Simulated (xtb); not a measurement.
Energy and gradient calculation of CH₅AlS (charge −1)

The run: energy and gradient calculation of CH₅AlS, charge −1, multiplicity 2. Method and program: GFN1-xTB (xtb 6.7.1).

The geometry is that of the parent species in another charge or spin state. The geometry comes from this level: PBE0-D4/def2-TZVP.

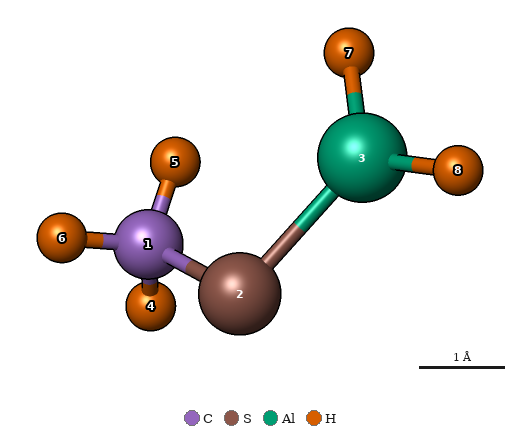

Figure 1. The structure as given in the input (ball-and-stick view, seen at a tilt; atoms are numbered from 1 in the order of the input). Sticks mark near contacts.

Input file (mol.coord):
```
$coord
     -1.369295549904      1.990259554456     -0.951666076362  c
     -2.059612503230     -0.836770727984      0.887793333349  s
      1.624597549341     -2.593460133436      1.231723488031  al
     -2.463635948675      1.929221400630     -2.693993563266  h
      0.632869279137      2.126508808041     -1.412570278158  h
     -1.927709619731      3.642636077829      0.141162541510  h
      3.946315066056     -1.204322459224     -0.052156441040  h
      1.790704475695     -5.162353827253      2.744260278182  h
$end
```

Hardware: 1 thread of Intel Xeon (Sapphire Rapids), 288 GiB of memory available, shared host.

Run as:
```bash
xtb mol.coord --gfn 1 --json -c -1 --uhf 1 --grad | tee run.log
```

The program's output:
```
* xtb version 6.7.1
   ID    Z sym.   atoms
    1    6 c      1
    2   16 s      2
    3   13 al     3
    4    1 h      4-8

           -------------------------------------------------
          |                Calculation Setup                |
           -------------------------------------------------

          program call               : xtb mol.coord --gfn 1 --json -c -1 --uhf 1 --grad
          coordinate file            : mol.coord
          omp threads                :                     1

           -------------------------------------------------
          |                 G F N 1 - x T B                 |
           -------------------------------------------------

      * Hamiltonian:
        H0-scaling (s, p, d)           1.850000    2.250000    2.000000
        zeta-weighting                 0.000000
      * Dispersion:
        s8                             2.400000
        a1                             0.630000
        a2                             5.000000
        s9                             0.000000
      * Repulsion:
        kExp                           1.500000
        rExp                           1.000000
      * Coulomb:
        alpha                          2.000000
        third order                    atomic
        anisotropic                    false
      * Halogen bond correction:
        rad-scale                      1.300000
        damping                        0.440000

          ...................................................
          :                      SETUP                      :
          :.................................................:
          :  # basis functions                  34          :
          :  # atomic orbitals                  32          :
          :  # shells                           18          :
          :  # electrons                        19          :
          :  # halogen bonds                     0          :
          :  max. iterations                   250          :
          :  Hamiltonian                  GFN1-xTB          :
          :  restarted?                      false          :
          :  GBSA solvation                  false          :
          :  PC potential                    false          :
          :  electronic temp.          300.0000000     K    :
          :  accuracy                    1.0000000          :
          :  -> integral cutoff          0.2500000E+02      :
          :  -> integral neglect         0.1000000E-07      :
          :  -> SCF convergence          0.1000000E-05 Eh   :
          :  -> wf. convergence          0.2000000E-04 e    :
          :  Broyden damping             0.4000000          :
          :  net charge                         -1          :
          :  unpaired electrons                  1          :
          ...................................................

 iter      E             dE          RMSdq      gap      omega  full diag
   1     -9.8252709 -0.982527E+01  0.662E+00    2.09       0.0  T
   2     -9.9822505 -0.156980E+00  0.361E+00    0.03       1.0  T
   3     -9.9858057 -0.355516E-02  0.208E+00    0.56       1.0  T
   4     -9.9294341  0.563715E-01  0.165E+00    0.24       1.0  T
   5     -9.9930922 -0.636581E-01  0.301E-01    0.22       1.0  T
   6     -9.9926990  0.393195E-03  0.307E-01    0.23       1.0  T
   7     -9.9933432 -0.644132E-03  0.239E-01    0.19       1.0  T
   8     -9.9935825 -0.239296E-03  0.211E-01    0.18       1.0  T
   9     -9.9940046 -0.422146E-03  0.152E-01    0.16       1.0  T
  10     -9.9944138 -0.409244E-03  0.545E-02    0.11       1.0  T
  11     -9.9944361 -0.222083E-04  0.450E-02    0.13       1.0  T
  12     -9.9944789 -0.428295E-04  0.925E-03    0.12       3.8  T
  13     -9.9944802 -0.133484E-05  0.495E-03    0.12       7.1  T
  14     -9.9944807 -0.528237E-06  0.586E-04    0.12      60.3  T
  15     -9.9944808 -0.353932E-08  0.428E-04    0.12      82.5  T
  16     -9.9944808 -0.404573E-08  0.163E-05    0.12    2168.0  T
  17     -9.9944808 -0.256684E-11  0.121E-05    0.12    2917.5  T

   *** convergence criteria satisfied after 17 iterations ***

         #    Occupation            Energy/Eh            Energy/eV
      -------------------------------------------------------------
         1        2.0000           -0.6339461             -17.2506
       ...           ...                  ...                  ...
         4        2.0000           -0.3467268              -9.4349
         5        2.0000           -0.3088784              -8.4050
         6        2.0000           -0.2909489              -7.9171
         7        2.0000           -0.2307689              -6.2795
         8        2.0000           -0.2080193              -5.6605
         9        2.0000           -0.1974010              -5.3716
        10        0.9090            0.0007525               0.0205 (HOMO)
        11        0.0910            0.0051245               0.1394 (LUMO)
        12                          0.0677798               1.8444
        13                          0.0850580               2.3145
        14                          0.0976012               2.6559
        15                          0.1029059               2.8002
       ...                                ...                  ...
        32                          1.3083251              35.6013
      -------------------------------------------------------------
                  HL-Gap            0.0043721 Eh            0.1190 eV
             Fermi-level           -0.0476929 Eh           -1.2978 eV

 SCC (total)                   0 d,  0 h,  0 min,  0.008 sec
 SCC setup                      ...        0 min,  0.000 sec (  0.935%)
 Dispersion                     ...        0 min,  0.000 sec (  0.329%)
 classical contributions        ...        0 min,  0.000 sec (  0.172%)
 integral evaluation            ...        0 min,  0.002 sec ( 20.767%)
 iterations                     ...        0 min,  0.003 sec ( 39.569%)
 molecular gradient             ...        0 min,  0.003 sec ( 36.795%)
 printout                       ...        0 min,  0.000 sec (  1.286%)

         :::::::::::::::::::::::::::::::::::::::::::::::::::::
         ::                     SUMMARY                     ::
         :::::::::::::::::::::::::::::::::::::::::::::::::::::
         :: total energy              -9.922899147614 Eh    ::
         :: gradient norm              0.086038044691 Eh/a0 ::
         :: HOMO-LUMO gap              0.118969965741 eV    ::
         ::.................................................::
         :: SCC energy                -9.994480755280 Eh    ::
         :: -> electrostatic           0.115014539898 Eh    ::
         :: repulsion energy           0.073804168555 Eh    ::
         :: dispersion energy         -0.002222560889 Eh    ::
         :: halogen bond corr.         0.000000000000 Eh    ::
         :: add. restraining           0.000000000000 Eh    ::
         :: total charge              -1.000000000000 e     ::
         :::::::::::::::::::::::::::::::::::::::::::::::::::::

           -------------------------------------------------
          |                Property Printout                |
           -------------------------------------------------

    * Orbital Energies and Occupations

         #    Occupation            Energy/Eh            Energy/eV
      -------------------------------------------------------------
         1        2.0000           -0.6339461             -17.2506
         2        2.0000           -0.4463077             -12.1447
         3        2.0000           -0.3492969              -9.5049
         4        2.0000           -0.3467268              -9.4349
         5        2.0000           -0.3088784              -8.4050
         6        2.0000           -0.2909489              -7.9171
         7        2.0000           -0.2307689              -6.2795
         8        2.0000           -0.2080193              -5.6605
         9        2.0000           -0.1974010              -5.3716
        10        0.9090            0.0007525               0.0205 (HOMO)
        11        0.0910            0.0051245               0.1394 (LUMO)
        12                          0.0677798               1.8444
        13                          0.0850580               2.3145
        14                          0.0976012               2.6559
        15                          0.1029059               2.8002
        16                          0.1544616               4.2031
        17                          0.1651431               4.4938
        18                          0.1699056               4.6234
        19                          0.1791502               4.8749
        20                          0.1967177               5.3530
        21                          0.2068645               5.6291
       ...                                ...                  ...
        32                          1.3083251              35.6013
      -------------------------------------------------------------
                  HL-Gap            0.0043721 Eh            0.1190 eV
             Fermi-level           -0.0476929 Eh           -1.2978 eV

  Mulliken/CM5 charges         n(s)   n(p)   n(d)
     1c    -0.02154 -0.15259   1.020  3.001  0.000
     2s    -0.27683 -0.28145   1.859  4.398  0.020
     3al   -0.13773 -0.31202   1.486  1.092  0.560
     4h    -0.03492  0.01791   1.035  0.000  0.000
     5h    -0.01791  0.03693   1.018  0.000  0.000
     6h    -0.03502  0.01782   1.035  0.000  0.000
     7h    -0.22957 -0.15520   1.230  0.000  0.000
     8h    -0.24648 -0.17141   1.246  0.000  0.000

Wiberg/Mayer (AO) data.
largest (>0.10) Wiberg bond orders for each atom

 ---------------------------------------------------------------------------
     #   Z sym  total        # sym  WBO       # sym  WBO       # sym  WBO
 ---------------------------------------------------------------------------
     1   6 c    3.949 --     6 h    0.991     4 h    0.991     5 h    0.970
                             2 s    0.924
     2  16 s    2.202 --     3 al   1.147     1 c    0.924
     3  13 al   2.932 --     2 s    1.147     8 h    0.838     7 h    0.824
     4   1 h    1.028 --     1 c    0.991
     5   1 h    1.078 --     1 c    0.970
     6   1 h    1.028 --     1 c    0.991
     7   1 h    0.935 --     3 al   0.824
     8   1 h    0.927 --     3 al   0.838
 ---------------------------------------------------------------------------

Topologies differ in total number of bonds
Writing topology from bond orders to xtbtopo.mol

 dipole moment from electron density (au)
     X       Y       Z
  -0.5814   1.9791  -1.0641  total (Debye):    5.900

           -------------------------------------------------
          | TOTAL ENERGY               -9.922899147614 Eh   |
          | GRADIENT NORM               0.086038044691 Eh/α |
          | HOMO-LUMO GAP               0.118969965741 eV   |
           -------------------------------------------------

------------------------------------------------------------------------
------------------------------------------------------------------------
 total:
 *  cpu-time:     0 d,  0 h,  0 min,  0.014 sec
 * ratio c/w:     1.000 speedup
 SCF:
 *  cpu-time:     0 d,  0 h,  0 min,  0.008 sec
 * ratio c/w:     1.000 speedup
```

Standard error:
```
normal termination of xtb
```

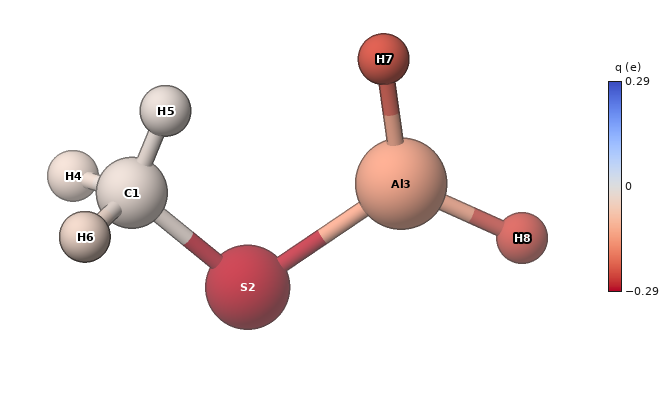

Figure 2. Mulliken charges, as the colour of each atom (ball-and-stick view, seen at a tilt; atoms are numbered from 1 in the order of the input). By element: C −0.02, S −0.28, Al −0.14 and H −0.25 to −0.02 e.

Key numbers:

```tsv
quantity	value
outcome	converged
electrons treated	19
total energy	−9.922899 hartree
dispersion energy	−0.002223 hartree
basis functions	34
largest force	3.016 eV/Å
peak memory	0.068 GiB
```
